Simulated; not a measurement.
**Au(100) + 2 layers V(100) / 5.0 Å vacuum / Au(100): current against voltage**

What do a few layers of another metal do to the tunnel current? Case: Au(100) + 2 layers V(100) / 5.0 Å vacuum / Au(100).

Main program and level: unnamed code; plane-wave DFT, PBE, PAW files; density and current solved under bias between two reservoirs (Landauer), atoms on ideal sites; PAW set soft_1.

**1. The starting structure**

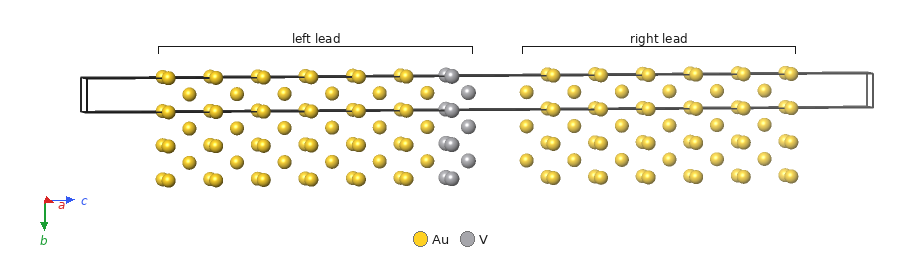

The starting structure, seen from the side, with the c axis across the page (gold yellow, vanadium grey). 1×3×1 cells are drawn. Some periodic images of atoms are drawn too.

The cell holds 26 atoms: 24 Au and 2 V. Its edges and angles: a = 2.884 Å, b = 2.884 Å, c = 67.379 Å, α = 90.0°, β = 90.0°, γ = 90.0°. It derives from Au and V. Regions: left lead, 14 atoms (12 Au and 2 V); right lead, 12 atoms (12 Au). Vacuum lies along c.

**2. Current against voltage**

The density is solved on a 7×7 mesh with one point along the slab's normal, since vacuum closes the cell; the transmission takes a finer 14×14 mesh, because tunnelling weighs small parts of the zone. The current is taken at 300 K, and the energy step of 0.036 eV resolves that Fermi function; the density is filled with the wider smearing of 0.1 eV, which the coarser mesh needs. The outer part of each lead acts as a reservoir. Both signs of the bias are run because the two electrodes differ.

The input, input.yaml:

```yaml
crystal:
  lattice:
    - [2.8837582304, 0.0, 0.0]
    - [0.0, 2.8837582304, 0.0]
    - [0.0, 0.0, 67.37922092]
  atoms:
    - { symbol: Au, position: [0.0, 0.0, 0.1038895954] }
    - { symbol: Au, position: [0.5, 0.5, 0.1341530056] }
    - { symbol: Au, position: [0.0, 0.0, 0.1644164158] }
    - { symbol: Au, position: [0.5, 0.5, 0.1946798259] }
    - { symbol: Au, position: [0.0, 0.0, 0.2249432361] }
    - { symbol: Au, position: [0.5, 0.5, 0.2552066463] }
    - { symbol: Au, position: [0.0, 0.0, 0.2854700565] }
    - { symbol: Au, position: [0.5, 0.5, 0.3157334666] }
    - { symbol: Au, position: [0.0, 0.0, 0.3459968768] }
    - { symbol: Au, position: [0.5, 0.5, 0.376260287] }
    - { symbol: Au, position: [0.0, 0.0, 0.4065236972] }
    - { symbol: Au, position: [0.5, 0.5, 0.4367871073] }
    - { symbol: V, position: [0.0, 0.0, 0.4642812212] }
    - { symbol: V, position: [0.5, 0.5, 0.4890060388] }
    - { symbol: Au, position: [0.5, 0.5, 0.5632128927] }
    - { symbol: Au, position: [0.0, 0.0, 0.5934763028] }
    - { symbol: Au, position: [0.5, 0.5, 0.623739713] }
    - { symbol: Au, position: [0.0, 0.0, 0.6540031232] }
    - { symbol: Au, position: [0.5, 0.5, 0.6842665334] }
    - { symbol: Au, position: [0.0, 0.0, 0.7145299435] }
    - { symbol: Au, position: [0.5, 0.5, 0.7447933537] }
    - { symbol: Au, position: [0.0, 0.0, 0.7750567639] }
    - { symbol: Au, position: [0.5, 0.5, 0.8053201741] }
    - { symbol: Au, position: [0.0, 0.0, 0.8355835842] }
    - { symbol: Au, position: [0.5, 0.5, 0.8658469944] }
    - { symbol: Au, position: [0.0, 0.0, 0.8961104046] }
kpoints:
  mp_grid: { grid: [7, 7, 1] }
hamiltonian:
  xc: pbe
  pseudopotentials: { kind: paw, paw: { folder: soft_1 } }
scf:
  occupations: { method: fermi_dirac, width: 0.1 }
  max_iter: 80
output:
  current_voltage:
    leads: [[5, 7], [19, 21]]
    bias: [0.5, -0.5, 1.0, -1.0]
    kmesh: [14, 14]
    de: 0.036
    electrode_ends: [13, 14]
  write_potential: true
  write_density: true
  volumetric_format: npy
  elf: true
```

Started as:

```
> dft run input.yaml --threads 4 --pin off --max-ram 15360MiB --backend cpu --events-out ev --progress --plain --runs-dir out
```

Numbers of over 12 decimals in the logs are rounded to 6 here.

Log:

```text
Engine: dft, x86_64-unknown-linux-gnu
Pseudopotentials: kind: paw
Pseudopotential: Au, paw, valence charge 19, recommended cutoff 420 eV (normal), soft_1/Au.paw
Pseudopotential: V, paw, valence charge 13, recommended cutoff 420 eV (normal), soft_1/V.paw
Functional definition: PBE
  parameter kappa = 0.804
  parameter beta = 0.066725
  exchange = pbe_x(kappa = kappa, mu = beta*pi^2/3)
  correlation = pbe_c(beta = beta)
Crystal: 26 atoms, lattice volume = 560.330 Å³
Basis set: ecut = 420 eV, 10893 PW (Γ)
Bands: 290, of which v1, the nominal top of the filled ones, is band 241 counted from 1 (240 counted from 0)
Symmetry: 8 space group operations
Space group: P4mm (ITA 99), of the structure as read, at distance tolerance 8.2e-5 Å
k-points: 10 of 49
Non-local potential: Au, projectors of the file, l = 0: 3, l = 1: 2, l = 2: 2, l = 3: 1
Non-local potential: V, projectors of the file, l = 0: 3, l = 1: 2, l = 2: 3, l = 3: 1
PAW form: soft (Blöchl's): semilocal exchange-correlation on the pseudo side does not see the compensation charge
PAW one-centre angular grid: Au, 590 points (default); XC on 64 Gauss nodes
PAW one-centre angular grid: V, 590 points (default); XC on 64 Gauss nodes
Initial wavefunctions: pseudopotential atomic-orbital guess
Functional: x = pbe(κ = 0.804, μ = 0.219515), c = pbe(β = 0.066725)
SCF iter   1: F=—  HF=-321478.033119 eV  |F-HF|=—  |Δ(HF+E_count)|=         —  Δρ=1.94e-1  dr2=7.22e3  ethr=3.10e-3  ⟨swp⟩=5.5  Hψ=10368  notcnv=0  defer=155
preconditioner: auto → LDOS  [metal: Δε(μ)=0.030 eV  Ē_g=8.464 eV  σ=0.100 eV  W_gap=0.08  n_scr=188 (ndim 8)  ℏωp=26.0 eV  f_vac=0.200  D(μ)=21.57/eV (n_scr^D=180)  β→1.0]
SCF iter   2: F=—  HF=-321466.098246 eV  |F-HF|=—  |Δ(HF+E_count)|=    1.19e1  Δρ=1.22e-1  dr2=1.44e2  ethr=3.10e-3  ⟨swp⟩=3.8  Hψ=6565  notcnv=0  defer=292
SCF iter   3: F=—  HF=-321450.902972 eV  |F-HF|=—  |Δ(HF+E_count)|=    1.52e1  Δρ=2.74e-2  dr2=4.11e1  ethr=3.10e-3  ⟨swp⟩=3.0  Hψ=6025  notcnv=0  defer=281
SCF iter   4: F=—  HF=-321450.886770 eV  |F-HF|=—  |Δ(HF+E_count)|=   1.62e-2  Δρ=1.51e-2  dr2=1.24e1  ethr=3.10e-3  ⟨swp⟩=2.1  Hψ=3032  notcnv=0  defer=273
SCF iter   5: F=—  HF=-321450.856657 eV  |F-HF|=—  |Δ(HF+E_count)|=   3.01e-2  Δρ=3.67e-3  dr2=6.12e-1  ethr=2.57e-3  ⟨swp⟩=2.1  Hψ=3177  notcnv=0  defer=272
SCF iter   6: F=—  HF=-321450.849724 eV  |F-HF|=—  |Δ(HF+E_count)|=   6.93e-3  Δρ=1.64e-3  dr2=3.13e-2  ethr=1.27e-4  ⟨swp⟩=2.1  Hψ=3609  notcnv=0  defer=266
SCF iter   7: F=—  HF=-321450.851905 eV  |F-HF|=—  |Δ(HF+E_count)|=   2.18e-3  Δρ=5.63e-4  dr2=1.31e-2  ethr=6.49e-6  ⟨swp⟩=2.4  Hψ=4132  notcnv=0  defer=266
SCF iter   8: F=—  HF=-321450.851847 eV  |F-HF|=—  |Δ(HF+E_count)|=   5.83e-5  Δρ=2.49e-4  dr2=3.53e-3  ethr=2.73e-6  ⟨swp⟩=1.3  Hψ=2641  notcnv=0  defer=266
SCF iter   9: F=—  HF=-321450.851890 eV  |F-HF|=—  |Δ(HF+E_count)|=   4.33e-5  Δρ=4.76e-5  dr2=2.03e-5  ethr=7.32e-7  ⟨swp⟩=2.0  Hψ=2929  notcnv=0  defer=266
SCF iter  10: F=—  HF=-321450.851221 eV  |F-HF|=—  |Δ(HF+E_count)|=   6.70e-4  Δρ=2.75e-5  dr2=8.62e-6  ethr=4.21e-9  ⟨swp⟩=2.9  Hψ=5738  notcnv=0  defer=266
SCF iter  11: F=—  HF=-321450.851221 eV  |F-HF|=—  |Δ(HF+E_count)|=   2.81e-7  Δρ=1.29e-5  dr2=2.52e-6  ethr=1.79e-9  ⟨swp⟩=2.2  Hψ=4171  notcnv=0  defer=266
SCF iter  12: F=-321450.851221 eV  HF=-321450.851221 eV  |F-HF|=4.53e-8  |Δ(HF+E_count)|=   8.84e-8  Δρ=2.52e-6  dr2=9.11e-8  ethr=2.07e-11  ⟨swp⟩=13.6  Hψ=16570  notcnv=0
SCF 1 converged in 12 iterations: F = -321450.851221 eV  dr2 = 9.11e-8
  greatest PAW one-centre occupation: 1.000 electrons in one spin orbital (limit 2), on the Au atom at site 11 (counted from 0), in its partial waves of l = 0
bias +0 V, iteration  1: dr2 2.44e-1 eV, mean Fermi level 14.7470 eV
bias +0 V, iteration  2: dr2 1.61e-2 eV, mean Fermi level 14.7468 eV
bias +0 V, iteration  3: dr2 2.10e-3 eV, mean Fermi level 14.7502 eV
bias +0 V, iteration  4: dr2 2.65e-4 eV, mean Fermi level 14.7514 eV
bias +0 V, iteration  5: dr2 1.15e-5 eV, mean Fermi level 14.7516 eV
bias +0 V, iteration  6: dr2 2.15e-7 eV, mean Fermi level 14.7517 eV
bias +0 V, iteration  7: dr2 5.78e-8 eV, mean Fermi level 14.7517 eV
bias +0.5 V, iteration  1: dr2 7.18e1 eV, mean Fermi level 14.6438 eV
bias +0.5 V, iteration  2: dr2 1.25e1 eV, mean Fermi level 14.7031 eV
bias +0.5 V, iteration  3: dr2 4.58e-2 eV, mean Fermi level 14.7441 eV
bias +0.5 V, iteration  4: dr2 4.41e-3 eV, mean Fermi level 14.7449 eV
bias +0.5 V, iteration  5: dr2 3.18e-3 eV, mean Fermi level 14.7426 eV
bias +0.5 V, iteration  6: dr2 1.36e-3 eV, mean Fermi level 14.7433 eV
bias +0.5 V, iteration  7: dr2 6.07e-5 eV, mean Fermi level 14.7440 eV
bias +0.5 V, iteration  8: dr2 1.91e-5 eV, mean Fermi level 14.7441 eV
bias +0.5 V, iteration  9: dr2 2.05e-6 eV, mean Fermi level 14.7441 eV
bias +0.5 V, iteration 10: dr2 6.09e-8 eV, mean Fermi level 14.7442 eV
bias -0.5 V, iteration  1: dr2 2.33e-1 eV, mean Fermi level 14.7685 eV
bias -0.5 V, iteration  2: dr2 1.49e-2 eV, mean Fermi level 14.7649 eV
bias -0.5 V, iteration  3: dr2 1.06e-3 eV, mean Fermi level 14.7638 eV
bias -0.5 V, iteration  4: dr2 7.50e-4 eV, mean Fermi level 14.7627 eV
bias -0.5 V, iteration  5: dr2 1.70e-4 eV, mean Fermi level 14.7630 eV
bias -0.5 V, iteration  6: dr2 8.81e-6 eV, mean Fermi level 14.7632 eV
bias -0.5 V, iteration  7: dr2 2.76e-7 eV, mean Fermi level 14.7633 eV
[...]
bias -1 V, iteration  2: dr2 2.73e-2 eV, mean Fermi level 14.7718 eV
bias -1 V, iteration  3: dr2 5.60e-3 eV, mean Fermi level 14.7699 eV
bias -1 V, iteration  4: dr2 5.90e-4 eV, mean Fermi level 14.7706 eV
bias -1 V, iteration  5: dr2 1.22e-4 eV, mean Fermi level 14.7708 eV
bias -1 V, iteration  6: dr2 3.03e-5 eV, mean Fermi level 14.7706 eV
bias -1 V, iteration  7: dr2 1.99e-6 eV, mean Fermi level 14.7705 eV
bias -1 V, iteration  8: dr2 1.32e-7 eV, mean Fermi level 14.7705 eV
bias -1 V, iteration  9: dr2 3.96e-8 eV, mean Fermi level 14.7705 eV
transmission: 137 of 1368 steps passed
transmission: 278 of 1368 steps passed
[...]
transmission: 1440 of 1440 steps passed
WARN: The output density's exchange-correlation potential varies sharply where the density is thin. Do not read a vacuum level from v_tot or v_xc, or from such a field of the output density. On a cell that repeats whose density bears no net charge and no dipole along the vacuum's axis use v_es (v_loc + v_h of the components); under efield.dipole_correction with no amplitude use v_es + v_field, which holds any externa [...]
SCF converged after 12 iterations
Free energy (F): -321450.851221 eV
Harris-Foulkes:  -321450.851221 eV  (|F-HF|=4.53e-8)
Internal energy: -321450.472818 eV  (E = F + TS)
E sigma→0 (E₀):  -321450.662020 eV
Entropy (-TS):   -0.378402 eV (-14.554 meV/atom)
Fermi energy:    14.737739 eV
--- Per-component energies (eV) ---
  E_band       = -7978.813526
  E_kinetic    = 14464.522358
  E_local      = -750015.577499  (includes V_loc(G=0)·N_el)
  E_nonlocal   = 2515.149477
  E_hartree    = 370777.193234
  E_xc         = -5397.439620
  E_vxc        = -6566.574527  (∫ρ·V_xc dr)
  E_paw        = -235808.872513  (= ΣΔE_a)
  E_vpaw       = -9930.735975  (= ΣTr[D̂ρ^β])
  E_aug_tail   = 0.042815  (compensation charges beyond the density's cutoff)
  E_ewald      = 282014.508930
  E_smearing   = -0.378402  (= −TS)
  E_closure    = 0.000000  (closes the sum)
  Σ components = -321450.851221   (vs F -321450.851221, Δ=0.00e0)
--- Band table (eV; the first three rows and the last of 10) ---
  k-point 0: bands = [... 237 lower, 12.9893, 12.9951, 13.0446, 13.0446, 13.0872, 13.0872, 13.1171, 13.1171, ... 45 higher]
  k-point 1: bands = [... 237 lower, 12.9411, 12.9822, 13.0771, 13.0800, 13.0882, 13.1283, 13.7166, 13.7827, ... 45 higher]
  k-point 2: bands = [... 237 lower, 12.9853, 13.0764, 13.2598, 13.4923, 13.8420, 14.1328, 14.3359, 14.5506, ... 45 higher]
  k-point 9: bands = [... 237 lower, 16.3474, 16.3943, 16.6667, 16.7643, 16.8759, 16.8771, 17.0384, 17.2222, ... 45 higher]
--- Current–voltage curve ---
  leads      : [5, 7] from 7.00 to 29.43 and [19, 21] from 37.95 to 60.38 Å, reservoirs outside 21.27 and 46.11
  electrodes : end at 32.95 and 37.95 Å
  density    : 309 bands, filled at a thermal energy of 1.000e-1 eV; current at 300 K
  bias (V)   current (A)   every other point   every other energy   edges, levels   drop (V)   electrons moved   misfit (meV)   iterations
        +0      0.0000e0            0.0000e0             0.0000e0        0.0000e0     +0.000            0.00e0          185.7   7
      +0.5     4.5427e-6           4.4835e-6            4.5511e-6      6.8714e-12     +0.454           4.68e-3          184.2   10
      -0.5    -2.0996e-6          -1.6581e-6           -2.1128e-6      9.1405e-11     -0.476          -6.97e-3          182.6   9
        +1     8.4199e-6           8.4988e-6            8.4437e-6      1.2676e-11     +0.900           1.02e-2          179.9   8
        -1    -5.2121e-6          -4.6178e-6           -5.2085e-6      2.0425e-10     -0.940          -1.08e-2          177.5   9
  At 0 V the conductance is 4.0741e-6 S, 4.8991e13 S/m².
```

Run time: 10 min. Hardware: 4 threads of Intel Xeon Platinum 8375C at 2.90GHz (Ice Lake), shared host; peak memory 4.5 GiB.

The column dr2 measures how far the density is from self-consistency, as an energy; F and HF (Harris–Foulkes) agree once it is small.

This run has no spin polarisation, although V can carry a moment.

This step gave:

* free energy: -321450.8512 eV
* energy at zero smearing: -321450.6620 eV
* Fermi energy: 14.74 eV
* conductance at 0 V: 4.90e13 S/m²
* conductance at 0 V per cell: 0.05258 G₀
* current at 0.5 V: 4.54e-6 A
* voltage drop at 0.5 V: 0.4537 V
* current at -0.5 V: -2.10e-6 A
* voltage drop at -0.5 V: -0.4763 V
* current at 1 V: 8.42e-6 A
* voltage drop at 1 V: 0.9002 V
* current at -1 V: -5.21e-6 A
* voltage drop at -1 V: -0.9401 V
* cell area: 8.316 Å²
* I/V at the lowest positive bias, per cell: 0.1173 G₀

Cell area 8.316 Å². Table of current through one cell, I by bias:

```tsv
bias (V)	current through one cell, I (μA)
-1.000	-5.21
-0.500	-2.10
0.000	0
0.500	4.54
1.000	8.42
```

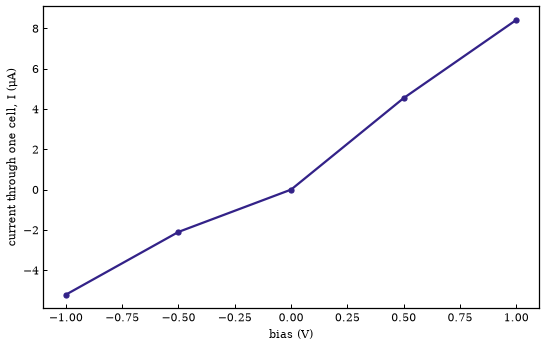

Current through one cell, I, plotted against bias.

Curves for up to five of the biases; the window between the two Fermi levels is ±V/2. Table of transmission per spin, zone mean by energy, zero at the mean Fermi level; read off at these points:

```tsv
energy (eV)	0 V	0.5 V	-0.5 V	1 V	-1 V
-0.60	-	-	-	0.0277	0.0918
-0.43	-	0.0685	0.124	0.0440	0.0410
-0.40	-	0.0777	0.109	0.0459	0.0403
-0.25	0.141	0.191	0.0501	0.0802	0.0456
-0.20	0.127	0.159	0.0451	0.0997	0.0414
-0.07	0.0613	0.160	0.0415	0.214	0.0499
0.00	0.0487	0.132	0.0580	0.181	0.0470
0.11	0.0755	0.0603	0.0692	0.180	0.0500
0.20	0.0667	0.0579	0.0536	0.136	0.0626
0.40	-	0.0760	0.0701	0.0495	0.111
0.60	-	-	-	0.0786	0.127
```

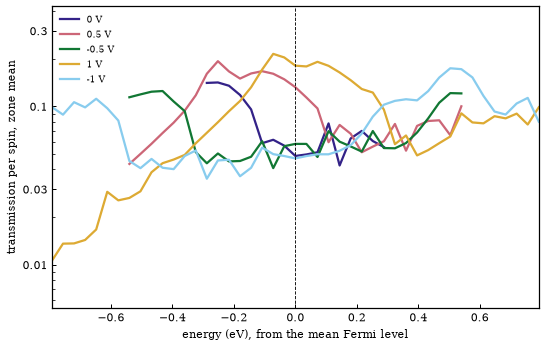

Transmission per spin, zone mean against energy.

The open channels of the leads at 0 V, zone mean by energy, zero at the Fermi level:

```tsv
energy (eV)	channels left	channels right
-0.288	0.903	0.883
-0.252	0.862	0.862
-0.216	0.862	0.862
-0.180	0.883	0.883
-0.144	0.903	0.903
-0.108	0.903	0.903
-0.072	0.903	0.903
-0.036	0.903	0.903
0.000	0.944	0.944
0.036	0.944	0.944
0.072	0.944	0.944
0.108	0.944	0.944
0.144	0.944	0.944
0.180	0.944	0.944
0.216	0.964	0.944
0.252	0.944	0.944
0.288	0.985	0.985
```

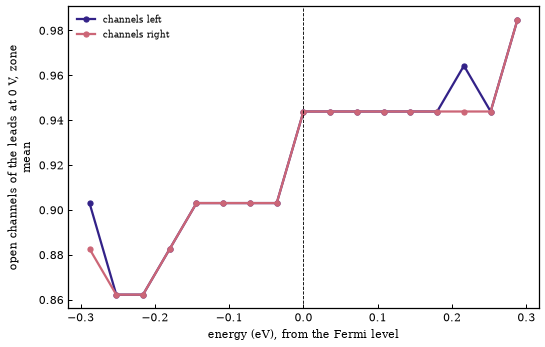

Open channels of the leads at 0 V, zone mean, plotted against energy.

The Hartree potential energy less that at 0 V, planar mean by z:

```tsv
z (Å)	0.5 V (eV)	-0.5 V (eV)	1 V (eV)	-1 V (eV)
0	-0.0132	0.00592	-0.0210	0.0150
10	0.239	-0.236	0.476	-0.475
20	0.220	-0.225	0.437	-0.449
30	0.222	-0.226	0.443	-0.446
40	-0.235	0.246	-0.469	0.479
50	-0.238	0.252	-0.478	0.496
60	-0.255	0.259	-0.511	0.514
```

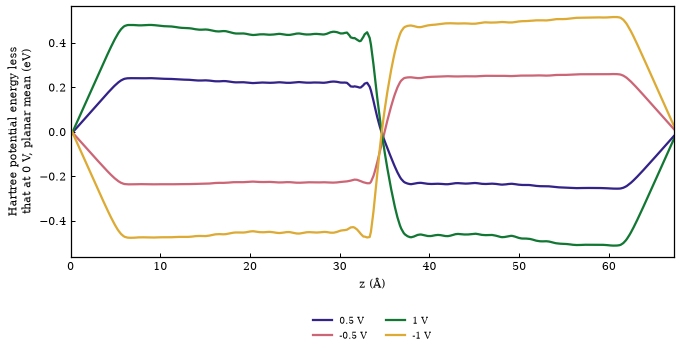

Hartree potential energy less that at 0 V, planar mean, plotted against z.

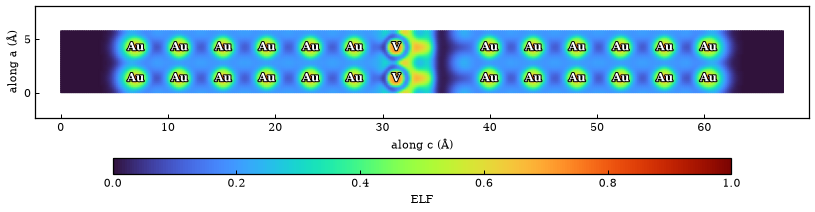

ELF in the ca plane at fractional y = 0.000, with atoms of Au and V within 0.2 Å of it. It is the smooth field of the valence electrons, not physical close to the nuclei. The map starts off the cell's origin, so that atoms lie inside it.

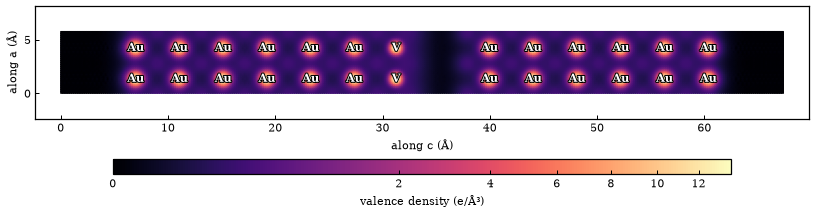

Valence density in the ca plane at fractional y = 0.000, with atoms of Au and V within 0.2 Å of it. It is the smooth field of the valence electrons, not physical close to the nuclei. The map starts off the cell's origin, so that atoms lie inside it. The colour scale is stretched toward low values.

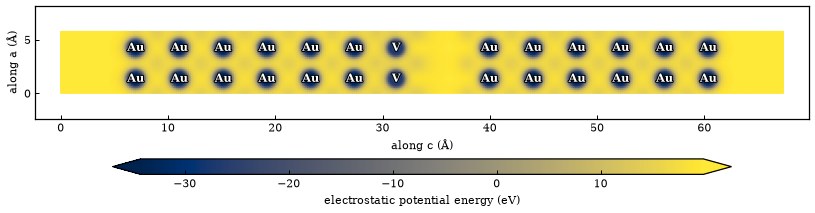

Electrostatic potential energy in the ca plane at fractional y = 0.000, with atoms of Au and V within 0.2 Å of it. With pseudopotentials it is smooth inside the atoms' cores, unlike the true potential. The map starts off the cell's origin, so that atoms lie inside it.

The biased cycles converged, and the potential of a lead differs from one period to the next by at most 186 meV, more than the few hundredths of an eV wanted.

By hand: at 1 V the transmission averages 0.110 per spin between −V/2 and V/2, so I ≈ G0 T V = 7.748×10⁻⁵ S × 0.110 × 1 V = 8.6e-6 A, against 8.4e-6 A from the program's sum.

**3. Slope of the curve**

This step: plane-wave DFT, PBE, PAW files; density and current solved under bias between two reservoirs (Landauer), differences of the sweep; PAW set soft_1.

The dI/dV by differences by bias:

```tsv
bias (V)	dI/dV by differences (G0 a cell)
-0.750	0.0803
-0.250	0.0542
0.250	0.117
0.750	0.100
```

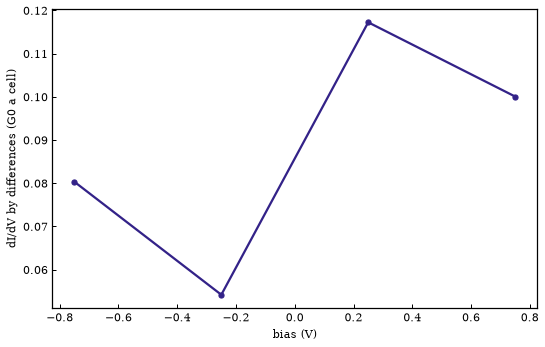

dI/dV by differences against bias.

Rectification, by row:

```tsv
|V| (V)	I(+V) / |I(-V)|
0.5	2.164
1	1.615
```

**4. Summary of results**

```
conductance at 0 V        : 4.9e13 S/m²
current density at -1 V   : -6.27e13 A/m²
current density at -0.5 V : -2.52e13 A/m²
current density at 0.5 V  : 5.46e13 A/m²
current density at 1 V    : 1.01e14 A/m²
voltage drop at 1 V       : 0.900 V
```

**Reading.** The junction passes 1.0e14 A/m² at 1 V and has a conductance of 4.9e13 S/m² at 0 V. With 0.053 G0 per surface cell the junction lies between tunnelling and contact. 90.0 % of the bias falls between the cuts in the two leads at 1 V, the rest at the reservoirs. From 0.5 to 1 V in size, I/V changes by a factor of 0.93 on the positive branch (near linear) and 1.2 on the negative one (superlinear). The conductance at 0 V is 0.45 times I/V at 0.5 V: the 0 V transmission averaged over ±0.25 eV is 0.071; the step from there to 0.12 is the change of the transmission under bias. At ±1 V the current is 1.6 times larger when the lower lead has the higher Fermi level, and the half mesh gives the same sense (1.8). The leads' potential fails to repeat by up to 186 meV, more than the few hundredths of an eV wanted. On every other k-point the current differs by up to 21 % (at -0.5 V), so the mesh isn't converged. Spin-orbit coupling is left out, which matters for Au. V(100) is compressed by 4.7 % in plane to fit Au(100), at its own atomic volume.

[Logs are printed without paths, hosts, clocks, repeated set-up lines and the standing remarks that a program may print on its own settings, such as how far it seeks lower states.]

[Hosts, paths, dates, database ids (printed as entryN), source tags and the programs' standing remarks are cut or masked in the printed files.]
